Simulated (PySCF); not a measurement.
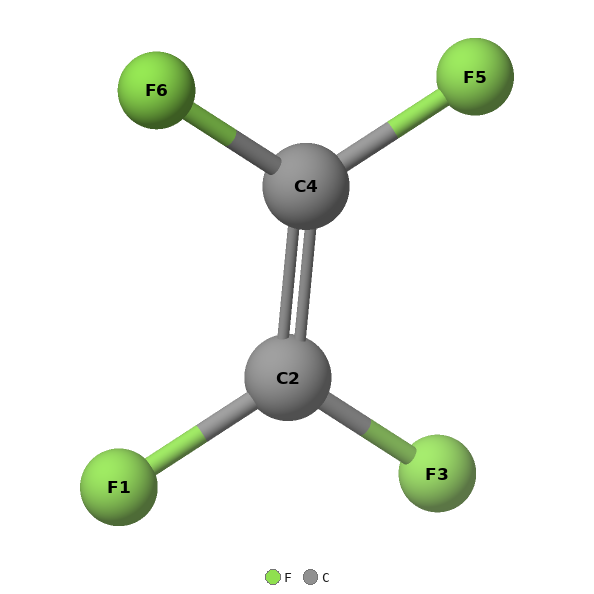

Numbered structure. The computed structure is the end point of a PBE0-D3(BJ)/def2-SVP optimisation. No frequency run is at hand to confirm it as a minimum.

Which atoms are bonded, and how long are the bonds?

```tsv
bond	length (Å)	order
F1–C2	1.308	single
C2–F3	1.308	single
C2–C4	1.329	double
C4–F5	1.308	single
C4–F6	1.308	single
```

The PBE0-D3(BJ)/def2-SVP geometry optimisation behind this (6 atoms in its input) took 14 s of wall time on one thread of Intel Xeon 6975P-C, with a peak memory of 0.35 GiB. The host was shared with other jobs.
